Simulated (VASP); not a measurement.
## Geometry relaxation of Ga₂SnO (part 1 of 7)

Ga₂SnO (P6/mmm, 4 atoms in the cell), computed with Kohn-Sham DFT of a periodic cell, PBE, VASP PAW PBE potentials, recommended, no spin polarisation (VASP 6.6.1).

The structure was built on a prototype by a generator; it need not be a known phase. The run did not end well.

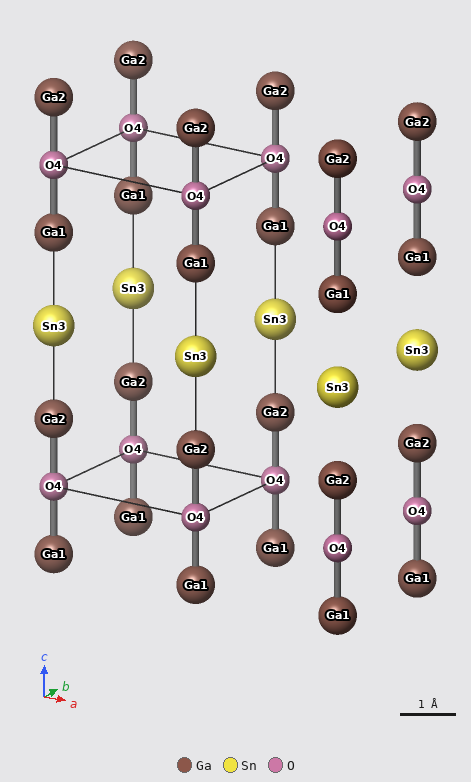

Figure 1. The input geometry (ball-and-stick view of the cell of the calculation, repeated 2 × 1 × 1, seen slightly off an axis; atoms are numbered from 1 in the order of the input). An atom can appear more than once, as a periodic image.

INCAR
```
PREC     = Normal         # precision mode
ENCUT    = 520            # plane-wave cutoff, eV
EDIFF    = 1E-4           # SCF threshold, eV
ISMEAR   = 0              # smearing method
SIGMA    = 0.15           # smearing width, eV
LREAL    = F              # projectors in reciprocal space
LASPH    = T              # aspherical terms in the spheres
NELM     = 60             # most SCF steps
ALGO     = Fast           # electronic algorithm
ISIF     = 3              # what is computed and relaxed
LWAVE    = F              # write WAVECAR
LCHARG   = F              # write CHGCAR
GGA      = PE             # functional
IBRION   = 2              # ionic algorithm
NSW      = 24             # ionic steps
EDIFFG   = -0.08          # ionic threshold
```

KPOINTS
```
Automatic mesh
0
Gamma
  4 4 3
```

POSCAR
```
Ga2SnO
1.0
    4.1255084200      0.0000000000      0.0000000000
   -2.0627542100      3.5727951000      0.0000000000
    0.0000000000      0.0000000000      6.0058533100
Ga Sn O
2 1 1
Direct
    0.0000000000      0.0000000000      0.7897550500
    0.0000000000      0.0000000000      0.2102449500
    0.0000000000      0.0000000000      0.5000000000
    0.0000000000      0.0000000000      0.0000000000
```

Run on 1 thread of Intel Xeon (Sapphire Rapids), 288 GiB of memory available, shared host.

Launched with:
```bash
cat potpaw_PBE.64/Ga_d/POTCAR potpaw_PBE.64/Sn_d/POTCAR potpaw_PBE.64/O/POTCAR > POTCAR
mpirun -np 1 vasp_std > vasp.out
```

OSZICAR
```
N       E                     dE             d eps       ncg     rms          rms(c)
DAV:   1     0.478418108507E+03    0.47842E+03   -0.24333E+04   435   0.285E+03
DAV:   2     0.822125450011E+02   -0.39621E+03   -0.38625E+03   475   0.594E+02
DAV:   3     0.145426434580E+02   -0.67670E+02   -0.66152E+02   503   0.218E+02
DAV:   4     0.111874912729E+02   -0.33552E+01   -0.33444E+01   471   0.515E+01
DAV:   5     0.110501251792E+02   -0.13737E+00   -0.13732E+00   571   0.103E+01    0.164E+01
RMM:   6     0.177461251611E+02    0.66960E+01   -0.16256E+01   519   0.249E+01    0.561E+00
RMM:   7     0.181024080207E+02    0.35628E+00   -0.44426E+00   559   0.125E+01    0.330E+00
RMM:   8     0.181588860955E+02    0.56478E-01   -0.11550E+00   533   0.807E+00    0.182E+00
RMM:   9     0.182584996329E+02    0.99614E-01   -0.43620E-01   562   0.495E+00    0.524E-01
RMM:  10     0.182482440146E+02   -0.10256E-01   -0.88505E-02   618   0.200E+00    0.543E-01
RMM:  11     0.182538648726E+02    0.56209E-02   -0.28874E-02   547   0.128E+00    0.858E-02
RMM:  12     0.182532854169E+02   -0.57946E-03   -0.51320E-03   531   0.610E-01    0.427E-02
RMM:  13     0.182531374780E+02   -0.14794E-03   -0.14611E-03   443   0.279E-01    0.482E-02
RMM:  14     0.182531140731E+02   -0.23405E-04   -0.45217E-04   329   0.165E-01
   1 F= 0.18253114E+02 E0= 0.18266677E+02  d E =0.182531E+02
       N       E                     dE             d eps       ncg     rms          rms(c)
DAV:   1    -0.231717154406E+04   -0.23354E+04   -0.25238E+04   553   0.136E+03    0.172E+02
RMM:   2     0.100355679844E+04    0.33207E+04   -0.11546E+03   688   0.451E+02    0.105E+02
RMM:   3     0.432859350493E+04    0.33250E+04    0.27932E+03   795   0.953E+02    0.266E+01
RMM:   4     0.467198412291E+04    0.34339E+03    0.10829E+03   802   0.471E+02    0.227E+01
RMM:   5     0.531045752944E+04    0.63847E+03    0.14484E+03   806   0.468E+02    0.941E+00
RMM:   6     0.547777695984E+04    0.16732E+03    0.11465E+03   810   0.439E+02    0.870E+00
RMM:   7     0.565001410585E+04    0.17224E+03    0.12051E+03   806   0.442E+02    0.121E+01
RMM:   8     0.574268601210E+04    0.92672E+02    0.10317E+03   806   0.410E+02    0.441E+00
RMM:   9     0.579664845336E+04    0.53962E+02    0.76789E+02   810   0.392E+02    0.735E+00
RMM:  10     0.588637853504E+04    0.89730E+02    0.79397E+02   802   0.387E+02    0.691E+00
RMM:  11     0.593618561632E+04    0.49807E+02    0.58966E+02   804   0.378E+02    0.635E+00
RMM:  12     0.597612007314E+04    0.39934E+02    0.47973E+02   810   0.373E+02    0.750E+00
RMM:  13     0.600596780531E+04    0.29848E+02    0.36552E+02   800   0.366E+02    0.873E+00
RMM:  14     0.602522768525E+04    0.19260E+02    0.25734E+02   812   0.362E+02    0.865E+00
RMM:  15     0.604012882719E+04    0.14901E+02    0.18458E+02   806   0.361E+02    0.890E+00
RMM:  16     0.604788848900E+04    0.77597E+01    0.10127E+02   804   0.357E+02    0.908E+00
RMM:  17     0.605107641450E+04    0.31879E+01    0.57349E+01   804   0.356E+02    0.123E+01
RMM:  18     0.604528682140E+04   -0.57896E+01   -0.33666E+01   802   0.352E+02    0.182E+01
RMM:  19     0.607497753062E+04    0.29691E+02    0.21675E+02   806   0.356E+02    0.943E+00
RMM:  20     0.608452376644E+04    0.95462E+01    0.13710E+02   810   0.357E+02    0.133E+01
RMM:  21     0.609561066818E+04    0.11087E+02    0.16541E+02   810   0.356E+02    0.118E+01
RMM:  22     0.610005314668E+04    0.44425E+01    0.66446E+01   806   0.353E+02    0.121E+01
RMM:  23     0.610724592540E+04    0.71928E+01    0.83733E+01   804   0.353E+02    0.116E+01
RMM:  24     0.611306557653E+04    0.58197E+01    0.73057E+01   804   0.353E+02    0.122E+01
RMM:  25     0.611671327318E+04    0.36477E+01    0.55899E+01   802   0.351E+02    0.118E+01
RMM:  26     0.611856718814E+04    0.18539E+01    0.23831E+01   804   0.349E+02    0.121E+01
RMM:  27     0.612050918536E+04    0.19420E+01    0.42195E+01   810   0.348E+02    0.118E+01
RMM:  28     0.612230069128E+04    0.17915E+01    0.32755E+01   804   0.347E+02    0.110E+01
RMM:  29     0.612335204518E+04    0.10514E+01    0.27925E+01   804   0.344E+02    0.123E+01
RMM:  30     0.612685401110E+04    0.35020E+01    0.31529E+01   804   0.344E+02    0.115E+01
RMM:  31     0.613255863816E+04    0.57046E+01    0.54112E+01   804   0.343E+02    0.915E+00
RMM:  32     0.613460938491E+04    0.20507E+01    0.26094E+01   808   0.342E+02    0.832E+00
RMM:  33     0.613675238588E+04    0.21430E+01    0.25550E+01   804   0.341E+02    0.682E+00
RMM:  34     0.613650396023E+04   -0.24843E+00   -0.25654E+00   804   0.340E+02    0.650E+00
RMM:  35     0.613720077498E+04    0.69681E+00    0.63698E+00   802   0.338E+02    0.653E+00
RMM:  36     0.613745038839E+04    0.24961E+00    0.22452E+00   802   0.338E+02    0.659E+00
RMM:  37     0.614141419233E+04    0.39638E+01    0.36918E+01   802   0.337E+02    0.533E+00
RMM:  38     0.614786529798E+04    0.64511E+01    0.63248E+01   802   0.337E+02    0.327E+00
RMM:  39     0.615056490010E+04    0.26996E+01    0.26559E+01   802   0.335E+02    0.243E+00
RMM:  40     0.615248800961E+04    0.19231E+01    0.18866E+01   802   0.334E+02    0.196E+00
RMM:  41     0.615340174842E+04    0.91374E+00    0.90554E+00   802   0.333E+02    0.192E+00
RMM:  42     0.615411525256E+04    0.71350E+00    0.70619E+00   802   0.332E+02    0.198E+00
RMM:  43     0.615432709428E+04    0.21184E+00    0.20197E+00   802   0.330E+02    0.203E+00
RMM:  44     0.615451299500E+04    0.18590E+00    0.17647E+00   804   0.329E+02    0.210E+00
RMM:  45     0.615429732103E+04   -0.21567E+00   -0.22050E+00   802   0.328E+02    0.219E+00
RMM:  46     0.615411877025E+04   -0.17855E+00   -0.18113E+00   802   0.327E+02    0.226E+00
RMM:  47     0.615284278971E+04   -0.12760E+01   -0.12690E+01   802   0.326E+02    0.244E+00
RMM:  48     0.615231675223E+04   -0.52604E+00   -0.52369E+00   802   0.325E+02    0.254E+00
RMM:  49     0.615143482785E+04   -0.88192E+00   -0.87965E+00   802   0.323E+02    0.265E+00
RMM:  50     0.615099428739E+04   -0.44054E+00   -0.44711E+00   802   0.322E+02    0.274E+00
RMM:  51     0.615015515132E+04   -0.83914E+00   -0.83880E+00   802   0.321E+02    0.285E+00
RMM:  52     0.614928784040E+04   -0.86731E+00   -0.86183E+00   802   0.320E+02    0.305E+00
RMM:  53     0.614827179129E+04   -0.10160E+01   -0.99985E+00   802   0.319E+02    0.316E+00
RMM:  54     0.614753228544E+04   -0.73951E+00   -0.71280E+00   802   0.318E+02    0.314E+00
RMM:  55     0.614655786680E+04   -0.97442E+00   -0.95196E+00   802   0.317E+02    0.320E+00
RMM:  56     0.614591605271E+04   -0.64181E+00   -0.63130E+00   802   0.316E+02    0.323E+00
RMM:  57     0.614591297200E+04   -0.30807E-02    0.49988E-01   802   0.315E+02    0.310E+00
RMM:  58     0.614534594156E+04   -0.56703E+00   -0.51444E+00   802   0.314E+02    0.330E+00
RMM:  59     0.614478182092E+04   -0.56412E+00   -0.53287E+00   802   0.313E+02    0.348E+00
RMM:  60     0.614429617850E+04   -0.48564E+00   -0.52759E+00   802   0.312E+02
   2 F= 0.61442962E+04 E0= 0.61442962E+04  d E =0.612604E+04
       N       E                     dE             d eps       ncg     rms          rms(c)
DAV:   1    -0.266054593959E+04   -0.88053E+04   -0.73793E+04   694   0.625E+03    0.256E+02
RMM:   2    -0.615197229883E+03    0.20453E+04   -0.28985E+03   791   0.108E+03    0.142E+02
RMM:   3     0.746158908021E+03    0.13614E+04   -0.23089E+03   792   0.536E+02    0.261E+01
RMM:   4     0.689795336560E+03   -0.56364E+02   -0.10437E+03   749   0.436E+02    0.283E+01
RMM:   5     0.759408079218E+03    0.69613E+02    0.15154E+01   681   0.332E+02    0.796E+00
RMM:   6     0.837876373920E+03    0.78468E+02    0.48302E+02   764   0.305E+02    0.111E+01
RMM:   7     0.885446559489E+03    0.47570E+02    0.33057E+02   780   0.324E+02    0.819E+00
RMM:   8     0.925499646267E+03    0.40053E+02    0.37901E+02   798   0.309E+02    0.621E+00
RMM:   9     0.932855291110E+03    0.73556E+01    0.36038E+01   798   0.290E+02    0.785E+00
RMM:  10     0.938524324380E+03    0.56690E+01    0.62607E+01   802   0.279E+02    0.726E+00
RMM:  11     0.940566496728E+03    0.20422E+01    0.12797E+01   800   0.271E+02    0.824E+00
RMM:  12     0.944422574329E+03    0.38561E+01    0.31355E+01   800   0.266E+02    0.808E+00
RMM:  13     0.947074352855E+03    0.26518E+01    0.14352E+01   798   0.259E+02    0.822E+00
RMM:  14     0.950839181371E+03    0.37648E+01    0.36183E+01   798   0.251E+02    0.818E+00
RMM:  15     0.954228471036E+03    0.33893E+01    0.26324E+01   798   0.249E+02    0.733E+00
RMM:  16     0.962793125551E+03    0.85647E+01    0.78688E+01   792   0.244E+02    0.481E+00
RMM:  17     0.968398514789E+03    0.56054E+01    0.74631E+01   802   0.237E+02    0.760E+00
RMM:  18     0.975320558895E+03    0.69220E+01    0.76849E+01   796   0.231E+02    0.101E+01
RMM:  19     0.981037140119E+03    0.57166E+01    0.93053E+01   800   0.225E+02    0.936E+00
RMM:  20     0.984351834996E+03    0.33147E+01    0.62413E+01   802   0.219E+02    0.160E+01
RMM:  21     0.987191376208E+03    0.28395E+01    0.83033E+01   802   0.218E+02    0.811E+00
RMM:  22     0.991122485248E+03    0.39311E+01    0.53516E+01   802   0.215E+02    0.101E+01
RMM:  23     0.993659835328E+03    0.25374E+01    0.41033E+01   798   0.212E+02    0.848E+00
RMM:  24     0.994403863745E+03    0.74403E+00    0.88633E+01   810   0.212E+02    0.189E+01
RMM:  25     0.996522487919E+03    0.21186E+01    0.40201E+01   798   0.210E+02    0.112E+01
RMM:  26     0.997077335718E+03    0.55485E+00    0.24379E+01   808   0.209E+02    0.132E+01
RMM:  27     0.998428386099E+03    0.13511E+01    0.16361E+01   800   0.206E+02    0.185E+01
RMM:  28     0.998101934314E+03   -0.32645E+00    0.30526E+01   808   0.205E+02    0.136E+01
RMM:  29     0.998626848760E+03    0.52491E+00    0.24865E+01   804   0.203E+02    0.224E+01
RMM:  30     0.997917374526E+03   -0.70947E+00    0.55098E+01   802   0.202E+02    0.717E+00
RMM:  31     0.995635239569E+03   -0.22821E+01   -0.19580E+01   801   0.201E+02    0.153E+01
RMM:  32     0.992628852852E+03   -0.30064E+01   -0.22609E+01   800   0.200E+02    0.816E+00
RMM:  33     0.991235469494E+03   -0.13934E+01   -0.18628E+01   806   0.198E+02    0.120E+01
RMM:  34     0.989683783974E+03   -0.15517E+01   -0.42090E+00   808   0.197E+02    0.112E+01
RMM:  35     0.987987589903E+03   -0.16962E+01   -0.77302E+00   800   0.196E+02    0.132E+01
RMM:  36     0.986532534385E+03   -0.14551E+01   -0.67182E+00   798   0.193E+02    0.129E+01
RMM:  37     0.985410365699E+03   -0.11222E+01    0.15419E+01   804   0.192E+02    0.991E+00
RMM:  38     0.984206513063E+03   -0.12039E+01   -0.36128E+00   800   0.192E+02    0.102E+01
RMM:  39     0.983852990166E+03   -0.35352E+00    0.24458E+00   796   0.190E+02    0.110E+01
RMM:  40     0.983321752145E+03   -0.53124E+00    0.27897E+01   804   0.190E+02    0.227E+01
RMM:  41     0.983145449606E+03   -0.17630E+00    0.40806E+01   802   0.189E+02    0.131E+01
RMM:  42     0.983197992768E+03    0.52543E-01    0.23766E+01   798   0.189E+02    0.142E+01
RMM:  43     0.983864936232E+03    0.66694E+00    0.44598E+01   800   0.187E+02    0.140E+01
RMM:  44     0.984118859136E+03    0.25392E+00   -0.23702E+00   798   0.186E+02    0.115E+01
RMM:  45     0.983948940519E+03   -0.16992E+00    0.24632E+01   802   0.186E+02    0.113E+01
RMM:  46     0.983904431825E+03   -0.44509E-01    0.34080E+01   802   0.186E+02    0.130E+01
RMM:  47     0.983848272947E+03   -0.56159E-01    0.62004E-01   798   0.185E+02    0.111E+01
RMM:  48     0.984589050016E+03    0.74078E+00    0.34585E+01   803   0.184E+02    0.150E+01
RMM:  49     0.985880343338E+03    0.12913E+01    0.13385E+01   798   0.185E+02    0.156E+01
RMM:  50     0.986573735496E+03    0.69339E+00    0.95363E+00   800   0.184E+02    0.148E+01
RMM:  51     0.987074721810E+03    0.50099E+00    0.72718E+01   798   0.184E+02    0.163E+01
RMM:  52     0.985914900553E+03   -0.11598E+01   -0.59164E+00   797   0.184E+02    0.105E+01
RMM:  53     0.983809754848E+03   -0.21051E+01    0.38845E+00   799   0.179E+02    0.130E+01
RMM:  54     0.982620575005E+03   -0.11892E+01    0.79602E+00   802   0.178E+02    0.161E+01
RMM:  55     0.981816946055E+03   -0.80363E+00    0.14963E+01   802   0.176E+02    0.209E+01
RMM:  56     0.982201347708E+03    0.38440E+00    0.63157E+01   800   0.177E+02    0.198E+01
RMM:  57     0.977961781247E+03   -0.42396E+01   -0.44621E+01   798   0.178E+02    0.162E+01
RMM:  58     0.972916908948E+03   -0.50449E+01   -0.38316E+01   799   0.174E+02    0.124E+01
RMM:  59     0.969999304193E+03   -0.29176E+01    0.30972E+01   797   0.172E+02    0.115E+01
RMM:  60     0.968222600249E+03   -0.17767E+01    0.46845E+01   796   0.172E+02
   3 F= 0.96822260E+03 E0= 0.96822667E+03  d E =0.949969E+03
       N       E                     dE             d eps       ncg     rms          rms(c)
DAV:   1    -0.702448130733E+03   -0.16724E+04   -0.15136E+04   675   0.108E+03    0.204E+02
RMM:   2     0.210076745830E+03    0.91252E+03   -0.10234E+03   735   0.542E+02    0.123E+02
RMM:   3     0.117448591752E+04    0.96441E+03    0.65600E+02   767   0.434E+02    0.209E+01
RMM:   4     0.146698051789E+04    0.29249E+03    0.51716E+02   802   0.277E+02    0.270E+01
RMM:   5     0.187918940575E+04    0.41221E+03    0.53038E+02   812   0.251E+02    0.207E+01
RMM:   6     0.249127610719E+04    0.61209E+03    0.11880E+03   793   0.387E+02    0.259E+01
RMM:   7     0.256392363115E+04    0.72648E+02    0.80970E+02   805   0.321E+02    0.152E+01
RMM:   8     0.264323756353E+04    0.79314E+02    0.80104E+02   804   0.292E+02    0.575E+00
RMM:   9     0.268571812454E+04    0.42481E+02    0.53417E+02   812   0.271E+02    0.519E+00
RMM:  10     0.272104975419E+04    0.35332E+02    0.47453E+02   812   0.266E+02    0.651E+00
RMM:  11     0.273873558096E+04    0.17686E+02    0.35136E+02   810   0.256E+02    0.973E+00
RMM:  12     0.274882592296E+04    0.10090E+02    0.21699E+02   810   0.252E+02    0.118E+01
RMM:  13     0.276104419593E+04    0.12218E+02    0.14599E+02   796   0.246E+02    0.137E+01
RMM:  14     0.275783133924E+04   -0.32129E+01    0.69897E+01   818   0.243E+02    0.160E+01
RMM:  15     0.276783892842E+04    0.10008E+02    0.10913E+02   795   0.241E+02    0.166E+01
RMM:  16     0.278705729454E+04    0.19218E+02    0.14376E+02   795   0.241E+02    0.119E+01
RMM:  17     0.278622139387E+04   -0.83590E+00    0.70139E+01   809   0.240E+02    0.136E+01
RMM:  18     0.278111291322E+04   -0.51085E+01    0.12181E+01   792   0.238E+02    0.167E+01
RMM:  19     0.277867459910E+04   -0.24383E+01   -0.67801E-01   800   0.234E+02    0.179E+01
RMM:  20     0.277682774420E+04   -0.18469E+01    0.14910E+01   794   0.232E+02    0.191E+01
RMM:  21     0.277549941074E+04   -0.13283E+01   -0.16778E+01   792   0.228E+02    0.201E+01
RMM:  22     0.277355510510E+04   -0.19443E+01   -0.10988E+01   787   0.226E+02    0.215E+01
RMM:  23     0.277053845909E+04   -0.30166E+01   -0.23581E+01   790   0.223E+02    0.231E+01
RMM:  24     0.277069244052E+04    0.15398E+00   -0.59162E+00   785   0.221E+02    0.270E+01
RMM:  25     0.276473213846E+04   -0.59603E+01   -0.42685E+01   781   0.221E+02    0.328E+01
RMM:  26     0.275186580726E+04   -0.12866E+02   -0.87516E+01   786   0.220E+02    0.423E+01
RMM:  27     0.273218725698E+04   -0.19679E+02   -0.13241E+02   792   0.218E+02    0.478E+01
RMM:  28     0.272492057872E+04   -0.72667E+01   -0.65148E+01   796   0.212E+02    0.534E+01
RMM:  29     0.273176271310E+04    0.68421E+01    0.59372E+00   774   0.208E+02    0.536E+01
RMM:  30     0.273034780995E+04   -0.14149E+01   -0.18301E+01   787   0.205E+02    0.589E+01
RMM:  31     0.272890349710E+04   -0.14443E+01   -0.17387E+01   776   0.203E+02    0.636E+01
RMM:  32     0.272701458734E+04   -0.18889E+01   -0.18962E+01   777   0.200E+02    0.692E+01
RMM:  33     0.272358903825E+04   -0.34255E+01   -0.26537E+01   756   0.198E+02    0.753E+01
RMM:  34     0.272154653763E+04   -0.20425E+01   -0.21920E+01   762   0.196E+02    0.812E+01
RMM:  35     0.271963345059E+04   -0.19131E+01   -0.20004E+01   759   0.194E+02    0.878E+01
RMM:  36     0.271799321335E+04   -0.16402E+01   -0.19615E+01   760   0.192E+02    0.950E+01
RMM:  37     0.271646610684E+04   -0.15271E+01   -0.18429E+01   753   0.190E+02    0.103E+02
RMM:  38     0.271456454538E+04   -0.19016E+01   -0.22507E+01   745   0.188E+02    0.112E+02
RMM:  39     0.271285087971E+04   -0.17137E+01   -0.20710E+01   748   0.186E+02    0.122E+02
RMM:  40     0.271067908648E+04   -0.21718E+01   -0.25681E+01   744   0.184E+02    0.132E+02
RMM:  41     0.270878051833E+04   -0.18986E+01   -0.22664E+01   747   0.183E+02    0.143E+02
RMM:  42     0.270640208516E+04   -0.23784E+01   -0.27634E+01   747   0.181E+02    0.155E+02
RMM:  43     0.270422779953E+04   -0.21743E+01   -0.25218E+01   737   0.179E+02    0.166E+02
RMM:  44     0.270190167000E+04   -0.23261E+01   -0.26123E+01   740   0.178E+02    0.178E+02
RMM:  45     0.269958642841E+04   -0.23152E+01   -0.25940E+01   741   0.176E+02    0.189E+02
RMM:  46     0.269687794638E+04   -0.27085E+01   -0.27861E+01   743   0.174E+02    0.200E+02
RMM:  47     0.270973970167E+04    0.12862E+02    0.37346E+01   782   0.180E+02    0.199E+02
RMM:  48     0.271455147491E+04    0.48118E+01    0.21771E+01   797   0.178E+02    0.203E+02
RMM:  49     0.271388873020E+04   -0.66274E+00   -0.31642E+00   796   0.175E+02    0.209E+02
RMM:  50     0.272204832491E+04    0.81596E+01    0.23938E+01   785   0.180E+02    0.204E+02
RMM:  51     0.272273313182E+04    0.68481E+00    0.53116E-01   797   0.172E+02    0.209E+02
RMM:  52     0.273305572641E+04    0.10323E+02    0.42793E+01   788   0.174E+02    0.204E+02
RMM:  53     0.273349649663E+04    0.44077E+00    0.56181E+00   796   0.169E+02    0.207E+02
RMM:  54     0.272926739682E+04   -0.42291E+01   -0.25481E+01   776   0.168E+02    0.212E+02
RMM:  55     0.273552156690E+04    0.62542E+01    0.22400E+01   781   0.170E+02    0.208E+02
RMM:  56     0.273547777829E+04   -0.43789E-01   -0.30233E+00   798   0.168E+02    0.210E+02
RMM:  57     0.274263008281E+04    0.71523E+01    0.20511E+01   797   0.178E+02    0.198E+02
RMM:  58     0.274340203939E+04    0.77196E+00    0.19912E+00   798   0.172E+02    0.199E+02
RMM:  59     0.275018180353E+04    0.67798E+01    0.39488E+01   796   0.177E+02    0.192E+02
RMM:  60     0.275492537461E+04    0.47436E+01    0.31522E+01   797   0.177E+02
   4 F= 0.27549254E+04 E0= 0.27549357E+04  d E =0.273667E+04
       N       E                     dE             d eps       ncg     rms          rms(c)
DAV:   1    -0.300119168903E+04   -0.57514E+04   -0.53750E+04   616   0.618E+02    0.442E+02
RMM:   2    -0.178956696793E+04    0.12116E+04   -0.10654E+03   759   0.287E+02    0.237E+02
RMM:   3    -0.272362313191E+03    0.15172E+04   -0.10949E+03   722   0.269E+02    0.133E+02
RMM:   4    -0.268738429776E+03    0.36239E+01   -0.60345E+02   695   0.163E+02    0.153E+02
RMM:   5    -0.312241917895E+03   -0.43503E+02   -0.36339E+02   621   0.158E+02    0.262E+02
RMM:   6     0.872794708699E+03    0.11850E+04    0.66582E+01   783   0.303E+02    0.527E+02
```

Run time: the PBE cell relaxation behind this (4 atoms in its input) lasted 15 min of wall time on one MPI rank of Intel Xeon Platinum 8488C (Sapphire Rapids). The machine was shared with other jobs, which can slow a run.
